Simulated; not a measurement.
Run report: C$_{5}$H$_{12}$S (charge +1), single-point calculation

The run: single-point calculation of C$_{5}$H$_{12}$S (butyl methyl sulfide), charge +1, multiplicity 2. Method and program: revPBE/6-31G*, UKS.

The geometry is that of the parent species in another charge or spin state. The geometry comes from this level: PBE0-D4/def2-TZVP.

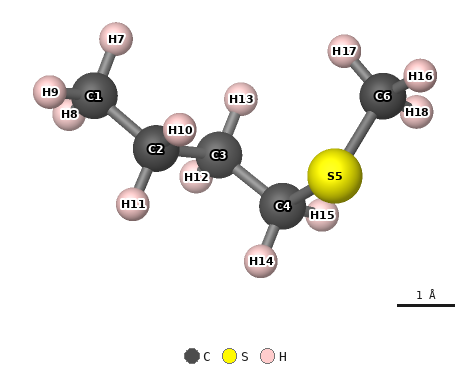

**Figure 1.** The structure (ball-and-stick view, seen at a tilt; atoms are numbered from 1 in the order of the input).

## Input file
```yaml
crystal:
  periodic: [false, false, false]
  atoms:
    - {symbol: C, position_ang: [1.055610, -0.480550, 2.329440]}
    - {symbol: C, position_ang: [1.168940, -0.245100, 0.833860]}
    - {symbol: C, position_ang: [-0.016890, -0.796250, 0.061620]}
    - {symbol: C, position_ang: [0.050040, -0.549800, -1.436940]}
    - {symbol: S, position_ang: [-0.003860, 1.182010, -1.948900]}
    - {symbol: C, position_ang: [-1.707260, 1.585930, -1.546440]}
    - {symbol: H, position_ang: [0.163220, 0.003200, 2.737010]}
    - {symbol: H, position_ang: [0.985000, -1.547380, 2.560830]}
    - {symbol: H, position_ang: [1.920660, -0.081950, 2.864070]}
    - {symbol: H, position_ang: [1.260600, 0.825700, 0.628330]}
    - {symbol: H, position_ang: [2.088100, -0.707590, 0.454690]}
    - {symbol: H, position_ang: [-0.086610, -1.879390, 0.223800]}
    - {symbol: H, position_ang: [-0.945540, -0.375800, 0.464140]}
    - {symbol: H, position_ang: [0.995160, -0.925740, -1.840160]}
    - {symbol: H, position_ang: [-0.752230, -1.082490, -1.955840]}
    - {symbol: H, position_ang: [-1.879100, 2.606020, -1.891400]}
    - {symbol: H, position_ang: [-1.895560, 1.548880, -0.472570]}
    - {symbol: H, position_ang: [-2.400270, 0.920270, -2.065500]}
basis:
  gaussian:
    orbitals: 6-31G_st_-spherical.json
accuracy: high
hamiltonian:
  xc: {name: revPBE}
total_charge: 1
output: {orbitals: {seedname: orbitals}}
magnetization:
  spin_polarized: true
  initial_magnetization: 1
```

Hardware: 1 thread of Arm Neoverse V1, 24 GiB of memory available, shared host.

Launched with:
```bash
dft run run.yaml --threads 1 --pin off --max-ram 3480MiB --events-out events.jsonl --progress --plain --runs-dir runs
```

## What the program printed
```
Functional definition: revPBE
  name "revPBE"
  parameter kappa = 1.245
  parameter beta = 0.06672455060314922
  exchange = pbe_x(kappa = kappa, mu = beta*pi^2/3)
  correlation = pbe_c(beta = beta)
2890 factors; integrals over basis functions are off by at most 8.1e-9 eV
mean field evaluation 1: about -16181.5948 eV, gradient 6.7e1 eV
mean field evaluation 2: about -16097.4318 eV, gradient 1.2e2 eV
mean field evaluation 4: about -16203.7825 eV, gradient 7.4e0 eV
mean field evaluation 8: about -16204.0777 eV, gradient 2.5e-1 eV
mean field evaluation 16: about -16204.0493 eV, gradient 4.0e-4 eV
mean field evaluation 32: about -16199.7922 eV, gradient 1.4e1 eV
mean field -16204.04926662 eV, -595.4878270493 hartree, gradient 7.2e-8 eV, S^2 0.752343; 4 other end points of the search recorded, 0 dependent functions left out
reference -16204.04927040 eV, -595.4878271880 hartree; 29, 28 occupied and 83, 84 virtual orbitals, 2890 factors
Total energy: -16204.04927040 eV, -595.4878271880 hartree
```

## Key numbers

- outcome: converged
- total energy: −595.487827 hartree
- basis functions: 112
- ⟨S²⟩: 0.752
- SCF solution under orbital rotations: stable
- HOMO (either spin): −11.88 eV
- LUMO (either spin): −11.12 eV
- wall time: 28 s
- peak memory: 0.51 GiB
